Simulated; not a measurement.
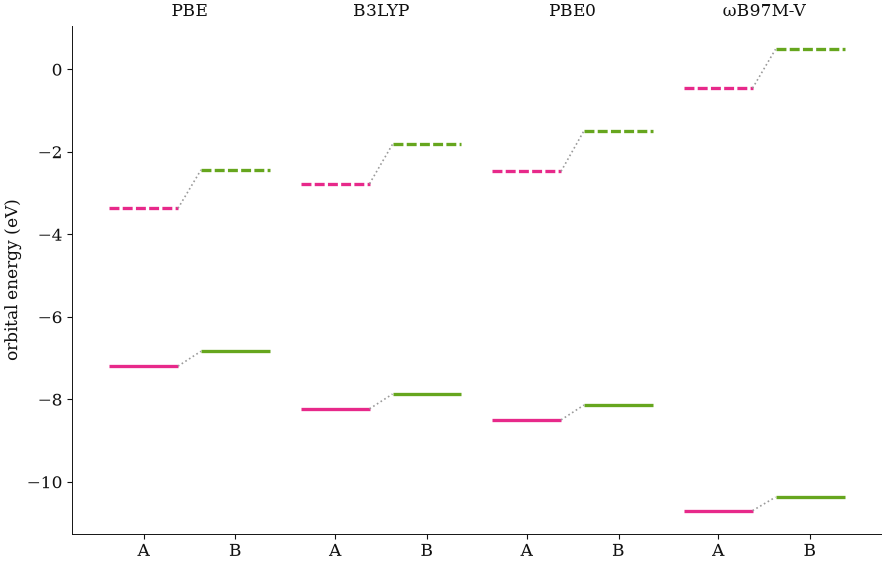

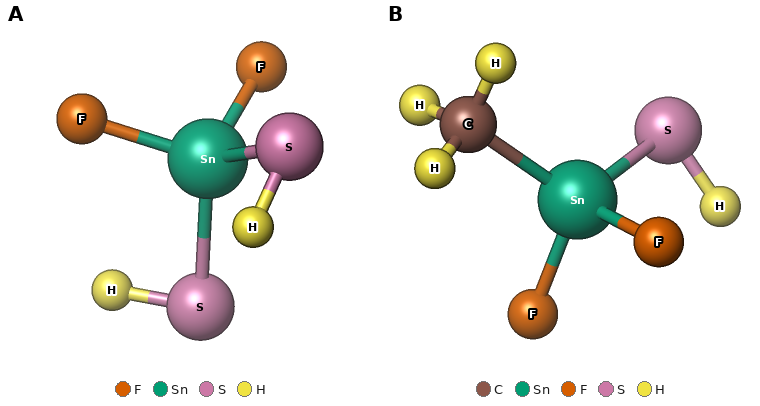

One change: A, SnH₂S₂F₂ (SMILES [F][Sn]([F])([SH])[SH]), becomes B, CH₄F₂SSn (SMILES [CH3][Sn]([F])([F])[SH]). SH on Sn is replaced by CH₃. HOMO (solid) and LUMO (dashed) computed in def2-TZVPP at PBE0-D4/def2-TZVP geometries, both minima by their frequencies, gas phase. Empty levels above zero depend strongly on the basis.

Question: What does the change do to HOMO and LUMO?

Answer: PBE: the HOMO rises by 0.36 eV, the LUMO rises by 0.93 eV, and the separation goes from 3.83 to 4.40 eV. B3LYP: the HOMO rises by 0.36 eV, the LUMO rises by 0.96 eV, and the separation goes from 5.46 to 6.05 eV. PBE0: the HOMO rises by 0.36 eV, the LUMO rises by 0.99 eV, and the separation goes from 6.03 to 6.65 eV. ωB97M-V: the HOMO rises by 0.33 eV, the LUMO rises by 0.94 eV, and the separation goes from 10.24 to 10.86 eV.

Question: Do the functionals agree on the effect?

Answer: They agree on the direction for both levels; the HOMO shift lies between 0.33 and 0.36 eV and the LUMO shift between 0.93 and 0.99 eV, while the separations themselves differ by up to 6.5 eV between functionals.

Known limits of this run: core potentials past krypton; spin-orbit coupling is left out, and with Sn it can shift these values.
